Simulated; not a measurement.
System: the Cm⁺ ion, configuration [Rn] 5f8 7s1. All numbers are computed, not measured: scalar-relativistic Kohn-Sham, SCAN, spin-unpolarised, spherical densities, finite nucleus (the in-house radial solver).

```
Z 96
configuration [Rn] 5f8 7s1
relativity scalar-relativistic
functional scan,scan
spin unpolarised
nucleus finite rms 5.8153 fm
c 137.035999084
```

Wanted: the number of electrons inside radius r (solid) and the radial density 4πr²ρ (dashed).

The count levels off at 95 electrons. Half of them lie within 0.331 bohr, 90 % within 1.37 bohr and 99 % within 3.11 bohr. The radial density has minima at 0.0161, 0.0702 and 0.195 bohr, where the count stands at 1.8, 10.8 and 30.1; these part the shells that the density resolves.

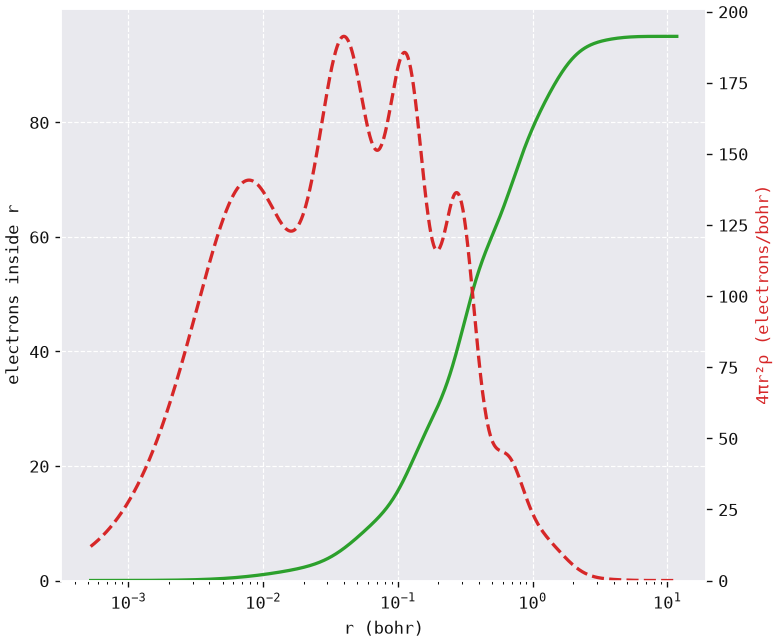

Run time: the run behind this needed 0.24 s of wall time on one thread (processor not recorded).
